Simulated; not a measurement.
# FeC2: a trial structure relaxed

Aim: relax FeC2 from this start, cubic Laves (C15) type (Fd-3m, No. 227), and see where it ends.

Program: an electronic-structure code. Level of theory: DFT PBE, scalar-relativistic, plane waves, PAW. These are calculated values, not measurements.

### Step 1. The starting structure

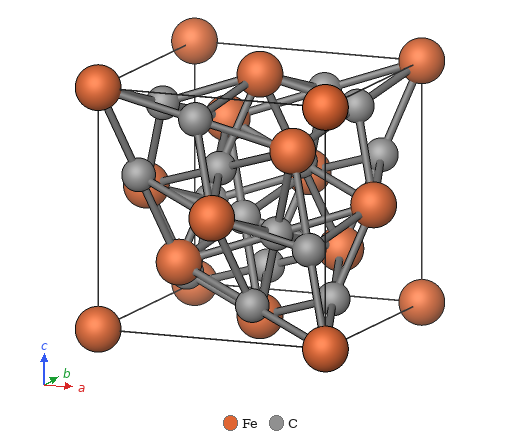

Start, viewed slightly off an axis; iron orange, carbon grey. Atoms on the faces are drawn again on the opposite ones. The cell drawn here is the conventional one.

Structure file:

```
Fe C
1.0
     0.00000    2.97204    2.97204
     2.97204    0.00000    2.97204
     2.97204    2.97204    0.00000
Fe C
2 4
Direct
  0.00000 0.00000 0.00000
  0.25000 0.25000 0.25000
  0.62500 0.62500 0.62500
  0.12500 0.62500 0.62500
  0.62500 0.62500 0.12500
  0.62500 0.12500 0.62500
```

### Step 2. Probe: one point at the start

Input file input.yaml:

```yaml
crystal:
  lattice:
    - [0.0, 2.9720364913, 2.9720364913]
    - [2.9720364913, 0.0, 2.9720364913]
    - [2.9720364913, 2.9720364913, 0.0]
  atoms:
    - { symbol: Fe, position: [0.0, 0.0, 0.0], spin: 4.0 }
    - { symbol: Fe, position: [0.25, 0.25, 0.25], spin: 4.0 }
    - { symbol: C, position: [0.625, 0.625, 0.625] }
    - { symbol: C, position: [0.125, 0.625, 0.625] }
    - { symbol: C, position: [0.625, 0.625, 0.125] }
    - { symbol: C, position: [0.625, 0.125, 0.625] }
basis:
  ecutwfc: 420
kpoints:
  mp_grid: { grid: [6, 6, 6] }
hamiltonian:
  xc: pbe
scf:
  occupations: { method: gaussian, width: 0.1 }
  lower_state_search: "off"
output:
  forces: true
  stress: true
  eigenvalues: true
  populations: true
magnetization:
  spin_polarized: true
```

Run with:

```sh
dft run input.yaml --threads 1 --pin off --max-ram 2560MiB --backend cpu --events-out ev --progress --plain --runs-dir out
```

The program printed, cut to the lines that bear on the results:

```text
Warning: RAYON_NUM_THREADS=1 ignored (pool sized by the plan → 1); use --threads N
[...]
Pseudopotentials: kind: paw
Pseudopotential: Fe, paw, valence charge 16, recommended cutoff 420 eV (normal), Fe.paw
Pseudopotential: C, paw, valence charge 4, recommended cutoff 420 eV (normal), C.paw
Functional definition: PBE
[...]
Crystal: 6 atoms, lattice volume = 52.504 Å³
Basis set: ecut = 420 eV, 965 PW (Γ), exchange–correlation on 60×60×60 points (8 copies of the dense FFT grid, shifted against one another)
Bands: 34, of which v1, the nominal top of the filled ones, is band 24 counted from 1 (23 counted from 0)
Symmetry: 48 space group operations
Space group: Fd-3m (ITA 227), of the structure as read, at distance tolerance 3.7e-5 Å
Magnetic group: BNS 227.128 (UNI 1630), of the structure as read, at distance tolerance 3.7e-5 Å
k-points: 16 of 216
[...]
Starting moments: Σ|m| = 8 μB on 2 of 6 sites
[...]
SCF iter   1: F=—  HF=-9948.801103 eV  |F-HF|=—  |Δ(HF+E_count)|=         —  Δρ=8.67e-2 (↑4.25e-2 ↓8.67e-2)  dr2=2.55e0  dr2_m=1.77e0  M=5.538 μB ∫|m|=5.822 μB  β_m=0.30  ethr=3.10e-3  ⟨swp⟩=4.6  Hψ=3499  notcnv=0
[...]
spin=Collinear: Kerker preconditioning applied to the charge; magnetization (m = ρ↑ − ρ↓) channel mixes plain (no charge-response kernel on spin).
[...]
SCF converged after 10 iterations
Magnetization: 5.3011 μB (26.6505 up, 21.3495 down)
Absolute magnetization: 5.8561 μB (∫|ρ↑−ρ↓|, with the PAW one-centre terms)
Spin contamination: 0.3155 ħ² per cell (⟨S²⟩ above its minimum at these occupations)
Per-site moments (μB) at R_I (Å): [(2.716516220998548, 1.016516521441416), (2.7165162209985474, 1.016516521441416), (-0.03854147179227358, 0.8668882022344926), (-0.03854147179227377, 0.8668882022344926), (-0.03854147179227376, 0.8668882022344926), (-0.03854147179227364, 0.8668882022344926)]
Free energy (F): -9949.006089 eV
[...]
E sigma→0 (E₀):  -9948.999932 eV
Entropy (-TS):   -0.012315 eV (-2.052 meV/atom)
Fermi energy:    14.438154 eV
[...]
--- Forces (eV/Å), atoms counted from 1 ---
  atom   1  Fe     0.00000000     0.00000000    -0.00000000
  atom   2  Fe    -0.00000000     0.00000000    -0.00000000
  atom   3  C      0.00000000    -0.00000000    -0.00000000
  atom   4  C      0.00000000     0.00000000     0.00000000
  atom   5  C      0.00000000    -0.00000000     0.00000000
  atom   6  C      0.00000000    -0.00000000     0.00000000
[...]
--- Stress (GPa, compression-positive) ---
       -9.774671      -0.000000       0.000000
        0.000000      -9.774671       0.000000
       -0.000000       0.000000      -9.774671
  P = ⅓ Tr σ = -9.7747 GPa (-97.747 kbar)
--- Band table (eV; the first three rows and the last of 32) ---
[...]
--- Löwdin populations: 6 sites ---
  site symbol       q [e]    m [muB]
     0     Fe     15.1253     2.7433
     1     Fe     15.1253     2.7433
     2      C      4.3712    -0.0403
     3      C      4.3712    -0.0403
     4      C      4.3712    -0.0403
     5      C      4.3712    -0.0403
  spilling = 0.005512 (of n_electrons = 48.000000)
```

Run time: 2.5 s. Hardware: 1 thread of Intel Xeon 6975P-C (Granite Rapids), shared host; peak memory 0.39 GiB.

Site by site:

```tsv
atom	moment in the atom's sphere (μB)	Löwdin electrons
Fe1	2.72	15.13
Fe2	2.72	15.13
C3	-0.04	4.37
C4	-0.04	4.37
C5	-0.04	4.37
C6	-0.04	4.37
```

The Löwdin counts miss 0.27 of the 48 electrons, which the atomic orbitals do not span, so they are no charges.

From the probe: pressure -9.8 GPa, largest force 0.00 eV/Å, gap on this mesh none (metal). Stress or forces are large, so a loose relaxation on a coarse mesh comes first.

### Step 3. A loose first relaxation

Edit input.yaml of step 2 so:

```diff
@@ -6,4 +6,4 @@
   atoms:
-    - { symbol: Fe, position: [0.0, 0.0, 0.0], spin: 4.0 }
-    - { symbol: Fe, position: [0.25, 0.25, 0.25], spin: 4.0 }
+    - { symbol: Fe, position: [0.0, 0.0, 0.0], spin: 2.99 }
+    - { symbol: Fe, position: [0.25, 0.25, 0.25], spin: 2.99 }
     - { symbol: C, position: [0.625, 0.625, 0.625] }
@@ -28 +28,6 @@
   spin_polarized: true
+relax:
+  adjacent_minimum: "off"
+  f_tol: 0.04
+  max_steps: 70
+  cell: { stress_tol: 0.4 }
```

Run with:

```sh
dft run input.yaml --threads 1 --pin off --max-ram 2560MiB --backend cpu --events-out ev --progress --plain --runs-dir out
```

The program printed:

```text
Warning: RAYON_NUM_THREADS=1 ignored (pool sized by the plan → 1); use --threads N
Engine: dft, x86_64-unknown-linux-gnu
[... 4 set-up lines as earlier in the session ...]
  parameter kappa = 0.804
  parameter beta = 0.06672455060314922
  exchange = pbe_x(kappa = kappa, mu = beta*pi^2/3)
  correlation = pbe_c(beta = beta)
Crystal: 6 atoms, lattice volume = 52.504 Å³
Basis set: ecut = 420 eV, 965 PW (Γ), exchange–correlation on 60×60×60 points (8 copies of the dense FFT grid, shifted against one another)
Bands: 33, of which v1, the nominal top of the filled ones, is band 24 counted from 1 (23 counted from 0)
[... 2 set-up lines as earlier in the session ...]
Magnetic group: BNS 227.128 (UNI 1630), of the structure as read, at distance tolerance 3.7e-5 Å
k-points: 16 of 216
Non-local potential: Fe, projectors of the file, l = 0: 3, l = 1: 2, l = 2: 3, l = 3: 1
Non-local potential: C, projectors of the file, l = 0: 2, l = 1: 2, l = 2: 1
PAW form: soft (Blöchl's): semilocal exchange-correlation on the pseudo side does not see the compensation charge
PAW one-centre angular grid: Fe, 590 points (default); XC on 64 Gauss nodes
PAW one-centre angular grid: C, 110 points (default); XC on 64 Gauss nodes
Initial density: superposition of atomic densities (chi_scale 0.1, normalization cell, long waves kept (reshape's long-wave potential 0.00 eV rms))
Starting moments: Σ|m| = 5.98 μB on 2 of 6 sites
Initial wavefunctions: pseudopotential atomic-orbital guess
Functional: x = pbe(κ = 0.804, μ = 0.2195149727645171), c = pbe(β = 0.06672455060314922)
SCF iter   1: F=—  HF=-9949.434976 eV  |F-HF|=—  |Δ(HF+E_count)|=         —  Δρ=6.28e-2 (↑2.86e-2 ↓6.28e-2)  dr2=5.51e0  dr2_m=2.52e-1  M=4.775 μB ∫|m|=4.941 μB  β_m=0.30  ethr=3.10e-3  ⟨swp⟩=4.6  Hψ=3403  notcnv=0
preconditioner: auto → Kerker (q_TF=auto, 2.688 Å⁻¹)  [metal: Δε(μ)=0.098 eV  Ē_g=7.672 eV  σ=0.100 eV  W_gap=0.42  n_scr=14 (ndim 8)  ℏωp=29.0 eV  f_vac=0.000  D(μ)=4.17/eV (n_scr^D=58)]
spin=Collinear: Kerker preconditioning applied to the charge; magnetization (m = ρ↑ − ρ↓) channel mixes plain (no charge-response kernel on spin).
SCF iter   2: F=—  HF=-9949.033028 eV  |F-HF|=—  |Δ(HF+E_count)|=   4.02e-1  Δρ=3.59e-2 (↑2.73e-2 ↓3.59e-2)  dr2=9.28e-1  dr2_m=4.60e-2  M=5.243 μB ∫|m|=5.743 μB  β_m=0.30  ethr=3.10e-3  ⟨swp⟩=2.4  Hψ=1811  notcnv=0  defer=58
Mixer restart at iter 2: flushing history
preconditioner: auto → none  [insulator: Δε(μ)=0.192 eV  Ē_g=7.632 eV  σ=0.100 eV  W_gap=0.57  n_scr=14 (ndim 8)  ℏωp=29.0 eV  f_vac=0.000  D(μ)=2.77/eV (n_scr^D=26)  ε∞_Penn≈15.4]
spin-set hold released at iteration 2 (the charge has settled, or the pull on large starting moments outlasts its swing): the magnetisation degrees of freedom join the quasi-Newton model from the next iteration; the mixer history was flushed
SCF iter   3: F=—  HF=-9949.160698 eV  |F-HF|=—  |Δ(HF+E_count)|=   1.28e-1  Δρ=3.93e-2 (↑1.92e-2 ↓3.93e-2)  dr2=2.30e0  dr2_m=8.01e-2  M=4.995 μB ∫|m|=5.278 μB  β_m=0.20  ethr=1.93e-3  ⟨swp⟩=2.6  Hψ=1906  notcnv=0  defer=61
SCF iter   4: F=—  HF=-9948.949107 eV  |F-HF|=—  |Δ(HF+E_count)|=   2.12e-1  Δρ=1.83e-2 (↑9.31e-3 ↓1.83e-2)  dr2=9.48e-2  dr2_m=2.74e-2  M=5.211 μB ∫|m|=5.689 μB  β_m=0.25  ethr=1.93e-3  ⟨swp⟩=2.2  Hψ=1499  notcnv=0  defer=64
SCF iter   5: F=—  HF=-9948.980153 eV  |F-HF|=—  |Δ(HF+E_count)|=   3.10e-2  Δρ=1.04e-2 (↑3.73e-3 ↓1.04e-2)  dr2=1.83e-2  dr2_m=1.53e-2  M=5.231 μB ∫|m|=5.743 μB  β_m=0.48  ethr=1.97e-4  ⟨swp⟩=2.3  Hψ=1791  notcnv=0  defer=63
SCF iter   6: F=—  HF=-9949.004300 eV  |F-HF|=—  |Δ(HF+E_count)|=   2.41e-2  Δρ=3.95e-3 (↑1.73e-3 ↓3.95e-3)  dr2=3.04e-3  dr2_m=3.83e-3  M=5.256 μB ∫|m|=5.803 μB  β_m=0.74  ethr=3.82e-5  ⟨swp⟩=2.4  Hψ=1683  notcnv=0  defer=63
SCF iter   7: F=—  HF=-9949.005940 eV  |F-HF|=—  |Δ(HF+E_count)|=   1.64e-3  Δρ=2.49e-3 (↑1.53e-3 ↓2.49e-3)  dr2=2.10e-3  dr2_m=1.80e-3  M=5.279 μB ∫|m|=5.833 μB  β_m=0.87  ethr=6.34e-6  ⟨swp⟩=1.7  Hψ=1273  notcnv=0  defer=63
SCF iter   8: F=—  HF=-9949.006107 eV  |F-HF|=—  |Δ(HF+E_count)|=   1.68e-4  Δρ=7.31e-4 (↑1.01e-4 ↓7.31e-4)  dr2=3.24e-4  dr2_m=7.26e-5  M=5.299 μB ∫|m|=5.853 μB  β_m=0.93  ethr=4.38e-6  ⟨swp⟩=2.6  Hψ=1458  notcnv=0  defer=63
SCF iter   9: F=—  HF=-9949.006087 eV  |F-HF|=—  |Δ(HF+E_count)|=   2.04e-5  Δρ=1.61e-4 (↑4.33e-5 ↓1.61e-4)  dr2=2.50e-5  dr2_m=1.96e-6  M=5.302 μB ∫|m|=5.855 μB  β_m=0.96  ethr=6.75e-7  ⟨swp⟩=1.3  Hψ=1053  notcnv=0  defer=63
SCF iter  10: F=—  HF=-9949.006089 eV  |F-HF|=—  |Δ(HF+E_count)|=   2.17e-6  Δρ=1.93e-5 (↑5.64e-6 ↓1.93e-5)  dr2=3.10e-7  dr2_m=3.14e-8  M=5.301 μB ∫|m|=5.854 μB  β_m=0.98  ethr=5.20e-8  ⟨swp⟩=1.1  Hψ=1022  notcnv=0  defer=63
iter 11 did not close the SCF: its close was put off until two iterations running show no level that it waits for move by more than its bar (scf_convergence_deferred on its scf_iter line)
SCF iter  11: F=-9949.006089 eV  HF=-9949.006089 eV  |F-HF|=2.88e-9  |Δ(HF+E_count)|=  6.68e-10  Δρ=2.27e-6 (↑2.27e-6 ↓9.38e-7)  dr2=3.23e-9  dr2_m=6.69e-10  M=5.301 μB ∫|m|=5.854 μB  β_m=0.99  ethr=2.08e-10  ⟨swp⟩=8.3  Hψ=3803  notcnv=0
iter 12 did not close the SCF: its close was put off until two iterations running show no level that it waits for move by more than its bar (scf_convergence_deferred on its scf_iter line)
SCF iter  12: F=-9949.006089 eV  HF=-9949.006089 eV  |F-HF|=1.01e-8  |Δ(HF+E_count)|=   1.54e-9  Δρ=2.92e-6 (↑1.36e-6 ↓2.92e-6)  dr2=1.07e-8  dr2_m=3.71e-10  M=5.301 μB ∫|m|=5.854 μB  β_m=0.99  ethr=6.73e-12  ⟨swp⟩=1.0  Hψ=2793  notcnv=0
SCF iter  13: F=-9949.006089 eV  HF=-9949.006089 eV  |F-HF|=2.18e-11  |Δ(HF+E_count)|=   1.02e-9  Δρ=1.22e-7 (↑1.22e-7 ↓1.21e-7)  dr2=2.18e-11  dr2_m=1.07e-12  M=5.301 μB ∫|m|=5.854 μB  ethr=6.73e-12  ⟨swp⟩=1.0  Hψ=2469  notcnv=0
SCF 1 converged in 13 iterations: F = -9949.006089 eV  dr2 = 2.18e-11
relax step   1: F+E_penalty+E_count = -9949.00608904 eV  Δ(F+E_penalty+E_count) = +0.000e0 eV  max|allowed force component| = 3.421e-18 eV/Å  Δτ_max = 0.0000 Å  P = -9.774 GPa  Ω = 52.504 Å³  (13 SCF iters, dr2 threshold 1.00e-7 eV, accepted)
[... 15 lines left out ...]
relax step   2: F+E_penalty+E_count = -9949.09599052 eV  Δ(F+E_penalty+E_count) = -8.990e-2 eV  max|allowed force component| = 5.590e-18 eV/Å  Δτ_max = 0.0000 Å  P = -4.918 GPa  Ω = 50.648 Å³  energy of the carried Pulay correction = +4.098e-3 eV  (8 SCF iters, dr2 threshold 6.00e-7 eV, accepted)
[... 13 lines left out ...]
relax step   3: F+E_penalty+E_count = -9949.12647325 eV  Δ(F+E_penalty+E_count) = -3.048e-2 eV  max|allowed force component| = 1.426e-17 eV/Å  Δτ_max = 0.0000 Å  P = +0.035 GPa  Ω = 48.897 Å³  energy of the carried Pulay correction = +8.100e-3 eV  (7 SCF iters, dr2 threshold 6.00e-7 eV, accepted)
[... 12 lines left out ...]
relax step   4: F+E_penalty+E_count = -9949.12081093 eV  Δ(F+E_penalty+E_count) = +5.662e-3 eV  max|allowed force component| = 1.542e-17 eV/Å  Δτ_max = 0.0000 Å  P = -0.143 GPa  Ω = 48.897 Å³  stress off target by 1.43e-1 GPa  SCF on the basis re-selected at this cell (its energy is not comparable with the rows above)  (7 SCF iters)
basis re-selected at this cell: Δ(F+E_penalty+E_count) = +5.662e-3 eV, ΔP = -0.179 GPa vs the last step (what re-selecting the basis moved, of the pressure what is left beyond the Pulay correction that the steps carried, after the strain that the cell walked since its last selection, with what the two solves' SCF thresholds leave and, on support functions, any second-order correction that the steps lacked; it is no measure of the basis error at this ecutwfc). This SCF's stress stands 1.43e-1 GPa from its target on what of the cell is left free (relax.cell.stress_tol is 4.00e-1 GPa) and its largest allowed force component is 1.54e-17 eV/Å (relax.f_tol is 4.00e-2 eV/Å): within both
SCF converged after 7 iterations
Magnetization: 4.9633 μB (26.4816 up, 21.5184 down)
Absolute magnetization: 5.3847 μB (∫|ρ↑−ρ↓|, with the PAW one-centre terms)
Spin contamination: 0.2533 ħ² per cell (⟨S²⟩ above its minimum at these occupations)
Per-site moments (μB) at R_I (Å): [(2.5036172893116837, 0.9926870515082563), (2.503617289311683, 0.9926870515082561), (-0.021047138057830515, 0.8465663619939956), (-0.021047138057830463, 0.8465663619939956), (-0.021047138057830397, 0.8465663619939956), (-0.021047138057830293, 0.8465663619939956)]
Free energy (F): -9949.120811 eV
Harris-Foulkes:  -9949.120811 eV  (|F-HF|=2.40e-10)
Internal energy: -9949.101867 eV  (E = F + TS)
E sigma→0 (E₀):  -9949.111339 eV
Entropy (-TS):   -0.018944 eV (-3.157 meV/atom)
Fermi energy:    15.795819 eV
--- Per-component energies (eV) ---
  E_band       = -409.226818
  E_kinetic    = 1020.186664
  E_local      = -5163.783122  (includes V_loc(G=0)·N_el)
  E_nonlocal   = 562.243795
  E_hartree    = 2164.435773
  E_xc         = -421.113712
  E_vxc        = -532.815780  (∫ρ·V_xc dr)
  E_paw        = -3128.388012  (= ΣΔE_a)
  E_vpaw       = -623.933312  (= ΣTr[D̂ρ^β])
  E_aug_tail   = 0.001931  (compensation charges beyond the density's cutoff)
  E_ewald      = -4982.685184
  E_smearing   = -0.018944  (= −TS)
  E_closure    = -0.000000  (closes the sum)
  Σ components = -9949.120811   (vs F -9949.120811, Δ=0.00e0)
--- Forces (eV/Å), atoms counted from 1 ---
  atom   1  Fe    -0.00000000    -0.00000000     0.00000000
  atom   2  Fe     0.00000000     0.00000000    -0.00000000
  atom   3  C     -0.00000000    -0.00000000     0.00000000
  atom   4  C      0.00000000     0.00000000    -0.00000000
  atom   5  C     -0.00000000     0.00000000     0.00000000
  atom   6  C     -0.00000000     0.00000000    -0.00000000
  max |Σ_I F_I| component: 6.94e-18 eV/Å
--- Stress (GPa, compression-positive) ---
       -0.143463      -0.000000       0.000000
        0.000000      -0.143463       0.000000
        0.000000       0.000000      -0.143463
  P = ⅓ Tr σ = -0.1435 GPa (-1.435 kbar)
--- Band table (eV; the first three rows and the last of 32) ---
  k-point 0 ↑: bands = ["-73.0518", "-72.9995", "-39.1667", "-39.1667", "-39.1667", "-39.0471", "-39.0471", "-39.0471", "-1.9515", "6.5238", "7.8730", "7.8730", "7.8730", "8.6654", "8.6654", "8.6654", "9.3557", "9.3557", "13.4029", "13.4029", "13.4029", "13.7594", "13.7594", "15.2858", "15.2858", "15.2858", "16.3940", "16.4956", "16.4956", "20.9615", "20.9615", "20.9615", "21.4528"]
[... 3 lines left out ...]
--- Relaxed structure (3 steps of the walk, 3 accepted, 1 SCFs on fresh bases) ---
  F+E_penalty+E_count = -9949.12081093 eV   max|allowed force component| = 1.542e-17 eV/Å   (the final SCF, on the basis selected at the relaxed cell)
  cell:  # Å, volume = 48.8974 Å³
    - [-1.6719189482938653e-34, 2.9023651650442672, 2.9023651650442672]
    - [2.9023651650442672, 7.483827673315397e-35, 2.9023651650442672]
    - [2.9023651650442672, 2.9023651650442672, 0.0]
  atoms:
    - { symbol: Fe, position: [3.850703104901341e-34, -6.35155552710748e-34, -4.311472950971529e-34] }
    - { symbol: Fe, position: [0.25, 0.25, 0.25] }
    - { symbol: C, position: [0.6250000000000001, 0.6250000000000001, 0.6250000000000001] }
    - { symbol: C, position: [0.12499999999999989, 0.6250000000000001, 0.625] }
    - { symbol: C, position: [0.6250000000000001, 0.6250000000000001, 0.12499999999999989] }
    - { symbol: C, position: [0.6250000000000001, 0.12499999999999989, 0.625] }
--- Löwdin populations: 6 sites ---
  site symbol       q [e]    m [muB]
     0     Fe     15.1656     2.5303
     1     Fe     15.1656     2.5303
     2      C      4.3494    -0.0187
     3      C      4.3494    -0.0187
     4      C      4.3494    -0.0187
     5      C      4.3494    -0.0187
  spilling = 0.005655 (of n_electrons = 48.000000)
```

It took 8.3 s on 1 thread of Intel Xeon 6975P-C (Granite Rapids), shared host; peak memory 0.4 GiB.

Step by step:

| step | E - E(step 1) (eV/cell) | largest force component (eV/Å) | pressure (GPa) | volume (Å³) |
| --- | --- | --- | --- | --- |
| 1 | 0.0000 | 0.0000 | -9.77 | 52.50 |
| 2 | -0.0899 | 0.0000 | -4.92 | 50.65 |
| 3 | -0.1204 | 0.0000 | 0.04 | 48.90 |
| 4 | -0.1147 | 0.0000 | -0.14 | 48.90 |

Step 1 is the start. Step 4 repeats the geometry before it on a plane-wave basis chosen anew for that cell, so its energy need not be comparable with the rows above.

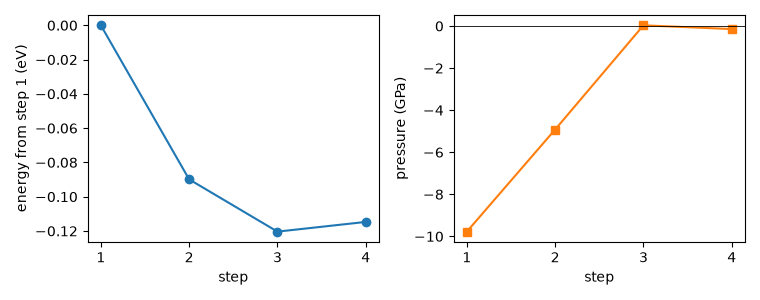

Energy and pressure along the relaxation.

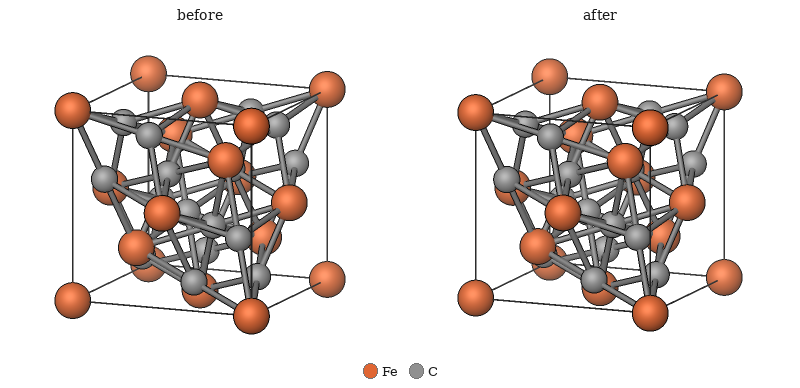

The structure before (left) and after (right) the relaxation, drawn at the same scale.

Lengths and angles in the start's conventional setting:

|  | before | after | change |
| --- | --- | --- | --- |
| a (Å) | 5.944 | 5.805 | -2.3 % |
| b (Å) | 5.944 | 5.805 | -2.3 % |
| c (Å) | 5.944 | 5.805 | -2.3 % |
| volume (Å³/atom) | 8.75 | 8.15 | -6.9 % |
| shortest distance (Å) | 2.102 | 2.052 | -2.3 % |
| space group (0.01 Å) | Fd-3m | Fd-3m | same |

The run keeps the 48 symmetry operations of the start, so it could not have lowered the symmetry.

Per atom:

```tsv
atom	moment in the atom's sphere (μB)	Löwdin electrons
Fe1	2.50	15.17
Fe2	2.50	15.17
C3	-0.02	4.35
C4	-0.02	4.35
C5	-0.02	4.35
C6	-0.02	4.35
```

The Löwdin counts miss 0.27 of the 48 electrons, which the atomic orbitals do not span, so they are no charges.

(Continued in part 2 of 2.)
